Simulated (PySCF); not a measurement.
## NMR shielding calculation of GaH₂ClO

GaH₂ClO, computed with GIAO PBE0/aug-pcSseg-2 NMR shielding, non-relativistic, gas phase (PySCF 2.14.0).

The geometry comes from this level: PBE0-D3(BJ)/def2-SVPD. Figures and captions count atoms from 1; the log counts them from 0 in places.

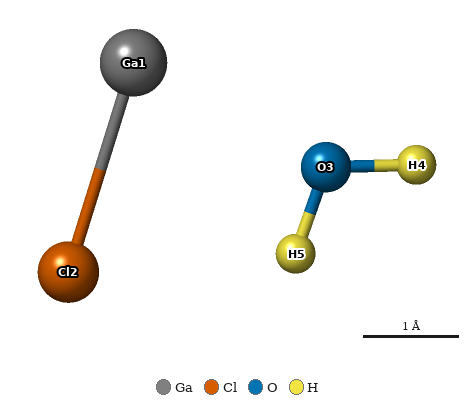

**Figure 1.** The structure as given in the input (ball-and-stick view, seen at a tilt; atoms are numbered from 1 in the order of the input). Sticks mark near contacts.

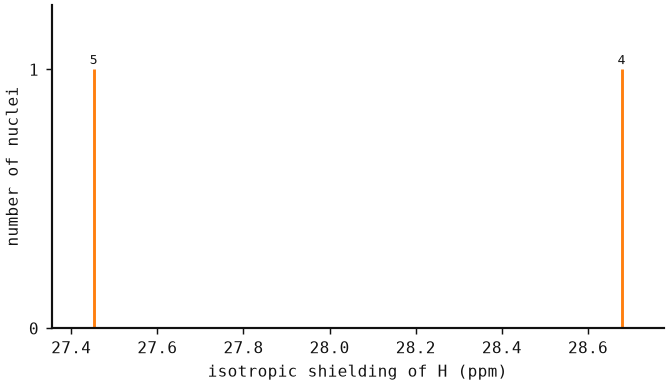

**Figure 2.** Isotropic shieldings of the hydrogen nuclei in this fixed geometry, labelled by atom number; shielding grows to the right, so chemical shift grows to the left. The least shielded is H5 (27.5 ppm), the most shielded H4 (28.7 ppm).

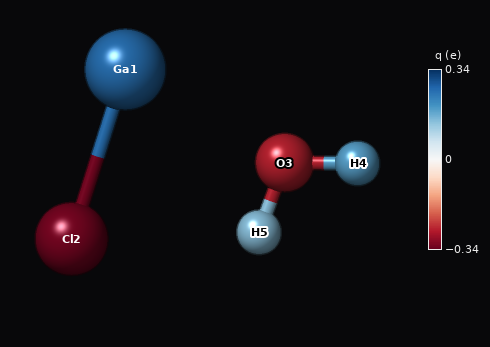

**Figure 3.** Hirshfeld charges, as the colour of each atom (ball-and-stick view, seen on its broad side; atoms are numbered from 1 in the order of the input). By element: Ga +0.26, Cl −0.32, O −0.26 and H +0.14 to +0.19 e.

These pictures come from the run below.

### The input
```
{"job": {"kind": "nmr", "xc": "PBE0", "basis": "aug-pcSseg-2"}, "charge": 0, "multiplicity": 1, "parts": [{"atoms": "0-0", "charge": 1, "multiplicity": 1}, {"atoms": "1-1", "charge": -1, "multiplicity": 1}, {"atoms": "2-4", "charge": 0, "multiplicity": 1}]}
Ga     0.053255    -0.197048    -0.018233
Cl     1.282902    -1.937950    -0.939073
O     -0.038574     0.290132    -2.369794
H     -0.267569     0.891277    -3.082915
H      0.498907    -0.438787    -2.712102
```

The first line tells a small driver script what to run in PySCF; the rest is the geometry in Å.

Run as:
```bash
OMP_NUM_THREADS=1 python <driver script> task.json out
```

### What the program printed
```
coarse grid: 23856 points
cycle   1  E = -2461.0269168684  dE = -5.662e-01  |g| = 1.211e+00  |ddm| = 1.567e+00
cycle   2  E = -2460.8400154502  dE =  1.869e-01  |g| = 1.691e+00  |ddm| = 1.396e+00
cycle   3  E = -2461.1687276129  dE = -3.287e-01  |g| = 1.071e-01  |ddm| = 8.347e-01
cycle   4  E = -2461.1702998611  dE = -1.572e-03  |g| = 4.719e-02  |ddm| = 9.201e-02
cycle   5  E = -2461.1706312281  dE = -3.314e-04  |g| = 1.010e-02  |ddm| = 3.062e-02
cycle   6  E = -2461.1706448994  dE = -1.367e-05  |g| = 2.606e-03  |ddm| = 8.963e-03
cycle   7  E = -2461.1706463285  dE = -1.429e-06  |g| = 4.133e-04  |ddm| = 3.481e-03
final grid: 46992 points
cycle   8  E = -2461.1706694937  dE = -5.910e-08  |g| = 3.944e-04  |ddm| = 4.110e-03
cycle   9  E = -2461.1706694866  dE =  7.055e-09  |g| = 4.817e-04  |ddm| = 8.659e-04
cycle  10  E = -2461.1706695245  dE = -3.790e-08  |g| = 7.619e-05  |ddm| = 4.201e-04
cycle  11  E = -2461.1706695251  dE = -5.452e-10  |g| = 8.713e-06  |ddm| = 5.568e-05
converged SCF energy = -2461.1706695251

GIAO shielding tensors (ppm)
atom      isotropic    diamagn.    paramagn.     s11        s22        s33       span
  0 Ga    1878.921    2638.311    -759.390   1456.211   1662.789   2517.764   1061.552
  1 Cl     622.119    1149.757    -527.637    297.087    473.669   1095.603    798.516
  2 O      264.890     393.113    -128.224    223.280    265.719    305.670     82.391
  3 H       28.678      29.745      -1.068     20.947     21.887     43.200     22.253
  4 H       27.452      27.858      -0.406     18.086     25.705     38.565     20.479

== part 1 alone, relaxed ==
coarse grid: 7416 points
cycle   1  E = -1924.3098425473  dE = -3.698e-01  |g| = 1.029e+00  |ddm| = 5.832e-01
cycle   2  E = -1924.2717332502  dE =  3.811e-02  |g| = 1.324e+00  |ddm| = 9.108e-01
cycle   3  E = -1924.3708396458  dE = -9.911e-02  |g| = 5.340e-02  |ddm| = 3.499e-01
cycle   4  E = -1924.3709658038  dE = -1.262e-04  |g| = 9.271e-03  |ddm| = 1.654e-02
cycle   5  E = -1924.3709708556  dE = -5.052e-06  |g| = 2.635e-04  |ddm| = 3.247e-03
final grid: 13296 points
cycle   6  E = -1924.3709762633  dE =  1.436e-09  |g| = 4.361e-04  |ddm| = 3.178e-04
cycle   7  E = -1924.3709762507  dE =  1.268e-08  |g| = 6.523e-04  |ddm| = 2.847e-04
cycle   8  E = -1924.3709762746  dE = -2.391e-08  |g| = 8.335e-06  |ddm| = 1.569e-04
cycle   9  E = -1924.3709762746  dE =  2.956e-12  |g| = 3.955e-07  |ddm| = 2.922e-06
converged SCF energy = -1924.3709762746

GIAO shielding tensors (ppm)
atom      isotropic    diamagn.    paramagn.     s11        s22        s33       span
  0 Ga    2633.117    2633.117       0.000   2633.117   2633.117   2633.117      0.000

== part 2 alone, relaxed ==
coarse grid: 1624 points
cycle   1  E = -460.0712019916  dE = -1.515e-01  |g| = 4.007e-01  |ddm| = 3.386e-01
cycle   2  E = -460.0227490332  dE =  4.845e-02  |g| = 6.301e-01  |ddm| = 1.014e+00
cycle   3  E = -460.1350401609  dE = -1.123e-01  |g| = 2.597e-02  |ddm| = 5.466e-01
cycle   4  E = -460.1351860340  dE = -1.459e-04  |g| = 4.142e-03  |ddm| = 2.201e-02
cycle   5  E = -460.1351899214  dE = -3.887e-06  |g| = 7.150e-04  |ddm| = 3.670e-03
final grid: 11752 points
cycle   6  E = -460.1391081207  dE = -1.011e-05  |g| = 3.015e-03  |ddm| = 5.234e-03
cycle   7  E = -460.1391081236  dE = -2.883e-09  |g| = 1.753e-03  |ddm| = 1.981e-03
cycle   8  E = -460.1391084925  dE = -3.689e-07  |g| = 4.764e-04  |ddm| = 1.494e-03
cycle   9  E = -460.1391085535  dE = -6.100e-08  |g| = 6.624e-06  |ddm| = 4.284e-04
cycle  10  E = -460.1391085535  dE = -1.279e-11  |g| = 1.774e-07  |ddm| = 6.222e-06
converged SCF energy = -460.1391085535

GIAO shielding tensors (ppm)
atom      isotropic    diamagn.    paramagn.     s11        s22        s33       span
  0 Cl    1149.259    1149.259      -0.000   1149.259   1149.259   1149.259      0.000

== part 3 alone, relaxed ==
coarse grid: 2328 points
cycle   1  E = -76.3088645689  dE = -7.786e-03  |g| = 6.592e-01  |ddm| = 9.429e-01
cycle   2  E = -76.1920583156  dE =  1.168e-01  |g| = 1.033e+00  |ddm| = 8.737e-01
cycle   3  E = -76.3867779844  dE = -1.947e-01  |g| = 3.415e-02  |ddm| = 5.772e-01
cycle   4  E = -76.3869903167  dE = -2.123e-04  |g| = 6.208e-03  |ddm| = 1.606e-02
cycle   5  E = -76.3869953252  dE = -5.008e-06  |g| = 8.445e-04  |ddm| = 4.389e-03
final grid: 21952 points
cycle   6  E = -76.3826801761  dE = -2.512e-05  |g| = 3.090e-03  |ddm| = 1.828e-02
cycle   7  E = -76.3826786687  dE =  1.507e-06  |g| = 4.192e-03  |ddm| = 3.451e-03
cycle   8  E = -76.3826815794  dE = -2.911e-06  |g| = 2.460e-04  |ddm| = 1.922e-03
cycle   9  E = -76.3826815892  dE = -9.788e-09  |g| = 2.145e-05  |ddm| = 1.215e-04
cycle  10  E = -76.3826815892  dE = -7.387e-11  |g| = 3.156e-06  |ddm| = 1.715e-05
converged SCF energy = -76.3826815892

GIAO shielding tensors (ppm)
atom      isotropic    diamagn.    paramagn.     s11        s22        s33       span
  0 O      327.561     383.506     -55.945    300.904    317.500    364.278     63.373
  1 H       30.842      30.742       0.099     23.545     24.969     44.011     20.466
  2 H       30.842      30.743       0.099     23.545     24.969     44.011     20.466
```

### Results in brief

| quantity | value |
| --- | --- |
| outcome | converged |
| total energy | −2461.170670 hartree |
| HOMO | −6.97 eV |
| LUMO | −1.31 eV |
| dipole moment | 3.70 D |
| isotropic shielding, Ga | 1878.9 ppm |
| isotropic shielding, Cl | 622.1 ppm |
| isotropic shielding, O | 264.9 ppm |
| isotropic shielding, H | 27.5 to 28.7 ppm |
| hardware | 1 CPU thread, shared host |
| wall time | 20 s |
| peak memory | 0.8 GiB |

### Notes

Spin–orbit coupling is left out, which matters for the heavy atoms.

Hardware used: one thread of Arm Neoverse V2. The machine was shared with other jobs.
